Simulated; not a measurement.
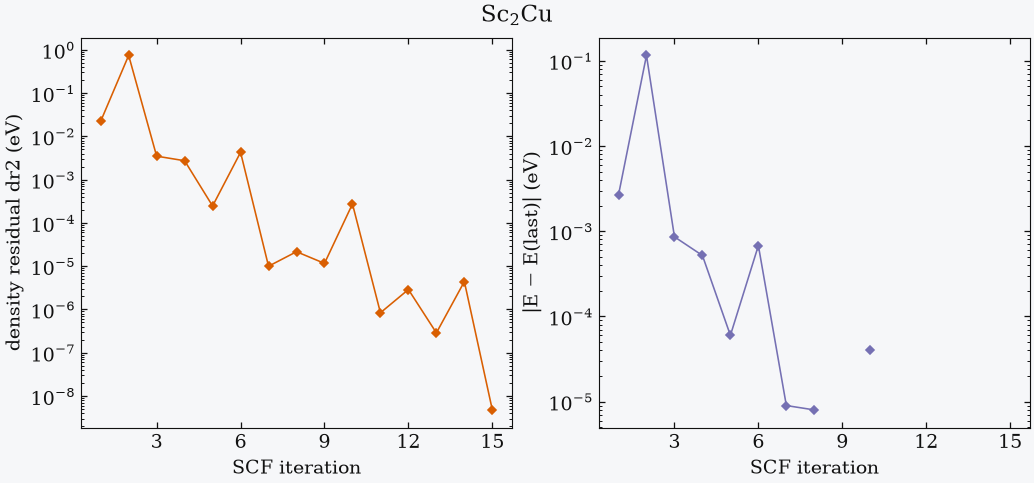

The plot shows the SCF iterations of a calculation: density residual dr2, distance of the Harris–Foulkes energy from its last value. Energy differences below 3 × 10⁻⁶ eV aren't drawn. The starting density is a sum of atomic densities corrected by a trained network.

Sc$_{2}$Cu (3 atoms in the cell), run with an electronic-structure code.

```
crystal:
  lattice:
    - [0.0, 3.1981910683, 3.1981910683]
    - [3.1981910683, 0.0, 3.1981910683]
    - [3.1981910683, 3.1981910683, 0.0]
  atoms:
    - { symbol: Sc, position: [0.25, 0.25, 0.25] }
    - { symbol: Sc, position: [0.75, 0.75, 0.75] }
    - { symbol: Cu, position: [0.0, 0.0, 0.0] }
basis:
  ecutwfc: 420
kpoints:
  mp_grid: { grid: [12, 12, 12] }
hamiltonian:
  xc: pbe
scf:
  occupations: { method: gaussian, width: 0.1 }
  mixing: { algorithm: broyden, beta: 1.0, ndim: 1, preconditioner: none }
  max_iter: 80
output:
  forces: true
  eigenvalues: true
  stress: true
```

Command:
```bash
dft run input.yaml --threads 1 --pin off --max-ram 2560MiB --backend cpu --events-out ev --progress --plain --runs-dir out
```

Was self-consistency reached?

The run converged; it took 15 iterations. The residual falls unevenly and jumps up by a factor of two or more 6 times on the way down, most sharply at step 2 (by a factor of about 30).

Read the residual at the first and at the last step drawn.

It starts near 0.02 and ends near 5 × 10⁻⁹ eV.

Is anything amiss with this input?

The input holds an odd setting (mixing far too strong). The SCF closed; whether the result suffers can't be told from this run alone.

The run behind this (3 atoms in its input) took 4.9 s (wall time) on one thread of Intel Xeon 6975P-C (Granite Rapids), with a peak memory of 0.42 GiB. The host was shared with other jobs. The program was a development build.
